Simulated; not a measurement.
# Fe(100) / 5.0 Å vacuum / Al(100): current against voltage, part 2 of 2

Aim: the current through Fe(100) / 5.0 Å vacuum / Al(100) against voltage, with the density solved under bias.

unnamed code; plane-wave DFT, PBE, PAW files, collinear spin; density and current solved under bias between two reservoirs (Landauer), atoms on ideal sites.

So far: Starting point; Under bias.

## (2) Under bias (continued)

Curves for up to five of the biases; the window between the two Fermi levels is ±V/2. The transmission per spin, zone mean, spin down by energy, zero at the mean Fermi level; read off at these points:

```
energy (eV)     0 V    0.8 V   -0.8 V    1.6 V   -1.6 V
      -1.00       -        -        -   9.8e-4  0.00432
      -0.80       -        -        -  0.00484  0.00516
      -0.60       -   0.0131  0.00841   0.0128  0.00713
      -0.40       -  0.00857   0.0188  0.00802   0.0227
      -0.25  0.0293   0.0212   0.0209   0.0109   0.0370
      -0.20  0.0185   0.0244   0.0171   0.0146   0.0563
       0.00  0.0418   0.0457   0.0608   0.0368   0.0602
       0.07  0.0578   0.0587   0.0694   0.0447   0.0820
       0.11  0.0487   0.0611   0.0736   0.0448   0.0825
       0.14  0.0555   0.0592   0.0487   0.0409   0.0881
       0.20  0.0301   0.0382   0.0883   0.0445   0.0772
       0.40       -   0.0719    0.115   0.0658    0.117
       0.50       -   0.0817    0.117   0.0490    0.114
       0.58       -   0.0428    0.135   0.0440   0.0846
       0.60       -   0.0474    0.118   0.0412   0.0773
       0.76       -        -        -   0.0967   0.0321
       0.80       -        -        -   0.0803   0.0400
       1.00       -        -        -   0.0625   0.0369
```

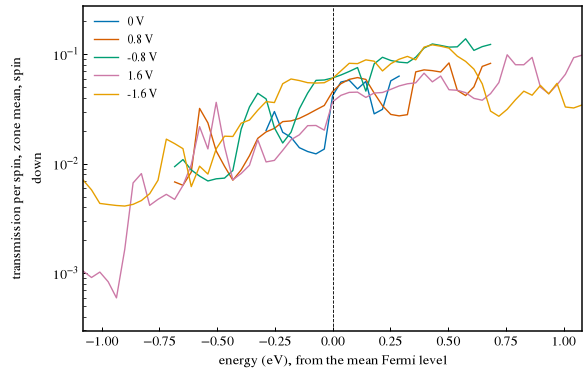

Transmission per spin, zone mean, spin down, plotted against energy.

Table of open channels of the leads at 0 V, zone mean by energy, zero at the Fermi level:

```
energy (eV)  channels left up  channels_left down  channels right up  channels_right down
     -0.288              2.17                1.32               1.54                 1.54
     -0.252              2.28                1.07               1.56                 1.56
     -0.216              2.17                1.03               1.58                 1.58
     -0.180              2.19                1.01               1.58                 1.58
     -0.144              2.13                1.03               1.60                 1.60
     -0.108              2.01               0.969               1.62                 1.62
     -0.072              1.99               0.949               1.60                 1.62
     -0.036              1.99               0.949               1.70                 1.70
      0.000              1.97               0.990               1.58                 1.58
      0.036              2.01               0.949               1.62                 1.62
      0.072              1.79               0.949               1.70                 1.70
      0.108              1.59               0.806               1.70                 1.70
      0.144              1.34               0.806               1.69                 1.69
      0.180              1.26               0.806               1.63                 1.63
      0.216              1.20               0.847               1.63                 1.63
      0.252              1.16               0.867               1.59                 1.59
      0.288              1.10               0.888               1.63                 1.63
```

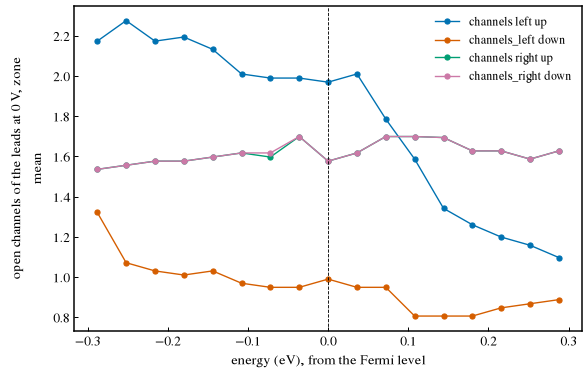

Open channels of the leads at 0 V, zone mean, plotted against energy.

Table of Hartree potential energy less that at 0 V, planar mean by z:

```
z (Å)  0.8 V (eV)  -0.8 V (eV)  1.6 V (eV)  -1.6 V (eV)
    0     -0.0184      -3.8e-4     -0.0297      0.00457
   10       0.399       -0.398       0.795       -0.791
   20       0.389       -0.392       0.774       -0.775
   30       0.380       -0.384       0.774       -0.742
   40      -0.388        0.390      -0.784        0.774
   50      -0.401        0.398      -0.805        0.796
   60      -0.339        0.308      -0.668        0.622
```

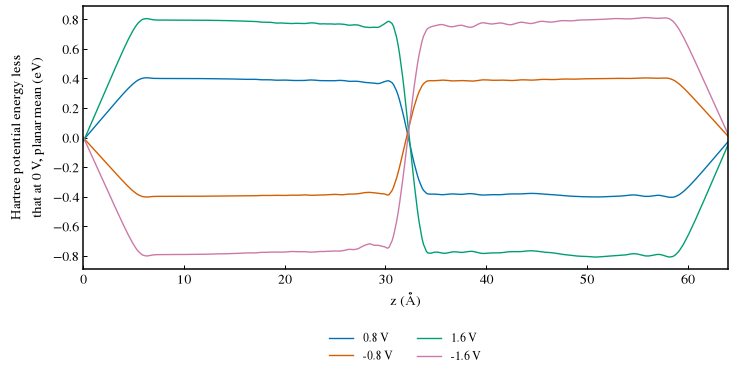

Hartree potential energy less that at 0 V, planar mean, plotted against z.

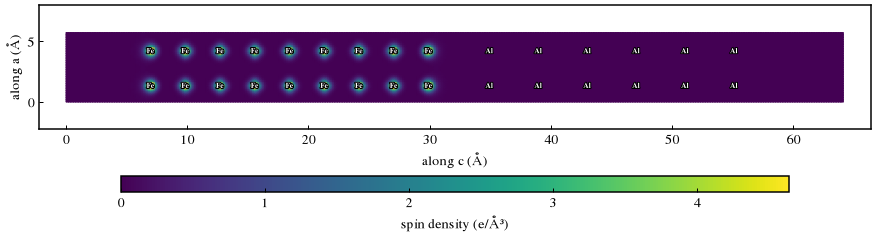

Spin density in the ca plane at fractional y = 0.000, with atoms of Fe and Al within 0.2 Å of it. The map starts off the cell's origin, so that atoms lie inside it.

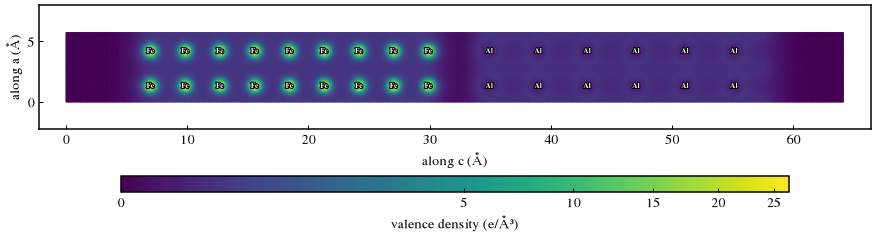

Valence density in the ca plane at fractional y = 0.000, with atoms of Fe and Al within 0.2 Å of it. It is the smooth field of the valence electrons, not physical close to the nuclei. The map starts off the cell's origin, so that atoms lie inside it. The colour scale is stretched toward low values.

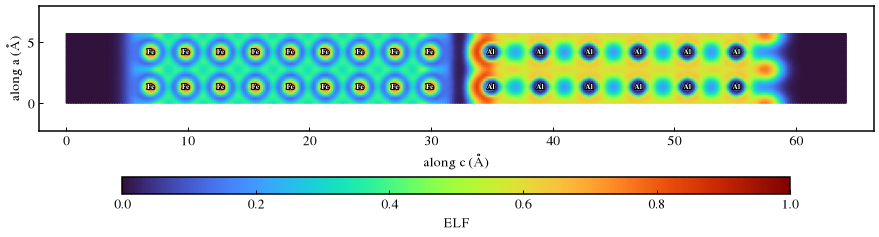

ELF in the ca plane at fractional y = 0.000, with atoms of Fe and Al within 0.2 Å of it. It is the smooth field of the valence electrons, not physical close to the nuclei. The map starts off the cell's origin, so that atoms lie inside it.

The biased cycles converged, and the potential of a lead differs from one period to the next by at most 51 meV, more than the few hundredths of an eV wanted.

By hand: at 1.6 V the transmission averages 0.0406 per spin between −V/2 and V/2, so I ≈ G0 T V = 7.748×10⁻⁵ S × 0.0406 × 1.6 V = 5.0e-6 A, against 5.1e-6 A from the program's sum.

## (3) Differences of the sweep

This step: plane-wave DFT, PBE, PAW files, collinear spin; density and current solved under bias between two reservoirs (Landauer), differences of the sweep.

The dI/dV by differences by bias:

```
bias (V)  dI/dV by differences (G0 a cell)
  -1.200                            0.0445
  -0.400                            0.0546
   0.400                            0.0450
   1.200                            0.0366
```

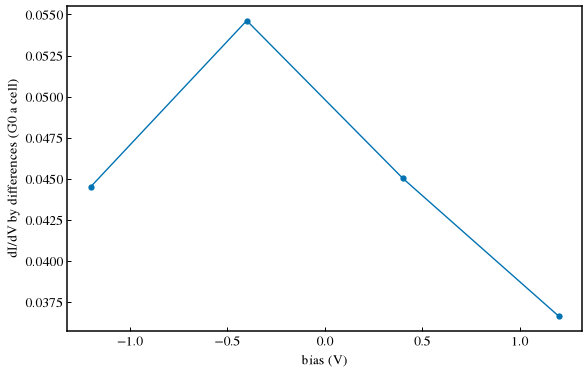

dI/dV by differences against bias.

Rectification, by row:

```
|V| (V)  I(+V) / |I(-V)|
    0.8           0.8244
    1.6           0.8238
```

## (4) The same junction, with changed settings

A repeat with other settings, which the program refuses.

This step: plane-wave DFT, PBE, PAW files, collinear spin; density and current solved under bias between two reservoirs (Landauer), atoms on ideal sites; changed: hamiltonian.hubbard = {"sites": [{"species": "Fe", "l": "d", "u_eff": 6.0}], "double_counting": "fll"}.

File input.yaml:

```yaml
crystal:
  lattice:
    - [2.8665, 0.0, 0.0]
    - [0.0, 2.8665, 0.0]
    - [0.0, 0.0, 64.1313703889]
  atoms:
    - { symbol: Fe, position: [0.0, 0.0, 0.10915095], spin: 3.0 }
    - { symbol: Fe, position: [0.5, 0.5, 0.131499607], spin: 3.0 }
    - { symbol: Fe, position: [0.0, 0.0, 0.153848264], spin: 3.0 }
    - { symbol: Fe, position: [0.5, 0.5, 0.176196921], spin: 3.0 }
    - { symbol: Fe, position: [0.0, 0.0, 0.198545578], spin: 3.0 }
    - { symbol: Fe, position: [0.5, 0.5, 0.220894235], spin: 3.0 }
    - { symbol: Fe, position: [0.0, 0.0, 0.243242892], spin: 3.0 }
    - { symbol: Fe, position: [0.5, 0.5, 0.265591549], spin: 3.0 }
    - { symbol: Fe, position: [0.0, 0.0, 0.287940206], spin: 3.0 }
    - { symbol: Fe, position: [0.5, 0.5, 0.310288863], spin: 3.0 }
    - { symbol: Fe, position: [0.0, 0.0, 0.33263752], spin: 3.0 }
    - { symbol: Fe, position: [0.5, 0.5, 0.354986177], spin: 3.0 }
    - { symbol: Fe, position: [0.0, 0.0, 0.377334834], spin: 3.0 }
    - { symbol: Fe, position: [0.5, 0.5, 0.399683491], spin: 3.0 }
    - { symbol: Fe, position: [0.0, 0.0, 0.422032148], spin: 3.0 }
    - { symbol: Fe, position: [0.5, 0.5, 0.444380805], spin: 3.0 }
    - { symbol: Fe, position: [0.0, 0.0, 0.466729462], spin: 3.0 }
    - { symbol: Al, position: [0.0, 0.0, 0.5446944263] }
    - { symbol: Al, position: [0.5, 0.5, 0.5761630284] }
    - { symbol: Al, position: [0.0, 0.0, 0.6076316306] }
    - { symbol: Al, position: [0.5, 0.5, 0.6391002328] }
    - { symbol: Al, position: [0.0, 0.0, 0.6705688349] }
    - { symbol: Al, position: [0.5, 0.5, 0.7020374371] }
    - { symbol: Al, position: [0.0, 0.0, 0.7335060392] }
    - { symbol: Al, position: [0.5, 0.5, 0.7649746414] }
    - { symbol: Al, position: [0.0, 0.0, 0.7964432436] }
    - { symbol: Al, position: [0.5, 0.5, 0.8279118457] }
    - { symbol: Al, position: [0.0, 0.0, 0.8593804479] }
    - { symbol: Al, position: [0.5, 0.5, 0.89084905] }
magnetization:
  spin_polarized: true
kpoints:
  mp_grid: { grid: [7, 7, 1] }
hamiltonian:
  xc: pbe
  hubbard: { sites: [{ species: Fe, l: d, u_eff: 6.0 }], double_counting: fll }
scf:
  occupations: { method: fermi_dirac, width: 0.1 }
  max_iter: 80
output:
  current_voltage:
    leads: [[7, 9], [22, 24]]
    bias: [0.8, -0.8, 1.6, -1.6]
    kmesh: [14, 14]
    de: 0.036
    electrode_ends: [16, 17]
  write_potential: true
  write_density: true
  volumetric_format: npy
```

The run is started by

```console
dft run input.yaml --threads 4 --pin off --max-ram 15360MiB --backend cpu --events-out ev --progress --plain --runs-dir out
```

Numbers of over 12 decimals in the logs are rounded to 6 here.

Output:

```text
Error: output.current_voltage with hamiltonian.hubbard — under bias the Hubbard occupations are kept to the symmetry of the cell at no bias, whose operations and time reversal a current can break; remove hamiltonian.hubbard, or drop output.current_voltage
```

Run time: 0.58 s. Hardware: 4 threads of Arm Neoverse V1, shared host; peak memory 0.031 GiB.

The program refused the input before any cycle.

The program's message: “Error: output.current_voltage with hamiltonian.hubbard — under bias the Hubbard occupations are kept to the symmetry of the cell at no bias, whose operations and time reversal a current can break; rem …”

## (5) Results

| Property | Result |
| --- | --- |
| conductance at 0 V | 3.7e13 S/m² |
| current density at -1.6 V | -7.48e13 A/m² |
| current density at -0.8 V | -4.12e13 A/m² |
| current density at 0.8 V | 3.40e13 A/m² |
| current density at 1.6 V | 6.16e13 A/m² |
| voltage drop at 1.6 V | 1.55 V |

In words: The junction passes 6.2e13 A/m² at 1.6 V and has a conductance of 3.7e13 S/m² at 0 V. With 0.040 G0 per surface cell the junction is in the tunnelling regime. 96.7 % of the bias falls between the cuts in the two leads at 1.6 V, the rest at the reservoirs. From 0.8 to 1.6 V in size, I/V changes by a factor of 0.91 on the positive branch (near linear) and 0.91 on the negative one (near linear). At ±1.6 V the two directions differ by 21 % (1.3 % on the half mesh), too little to show a rectification. The leads' potential fails to repeat by up to 51 meV, more than the few hundredths of an eV wanted. On every other k-point the current differs by up to 30 % (at -0.8 V), so the mesh isn't converged. One magnetic start was tried, and the two spins conduct in parallel without mixing.

[Logs are printed without paths, hosts, clocks, repeated set-up lines and the standing remarks that a program may print on its own settings, such as how far it seeks lower states.]

[Hosts, paths, dates, database ids (printed as entryN), source tags and the programs' standing remarks are cut or masked in the printed files.]
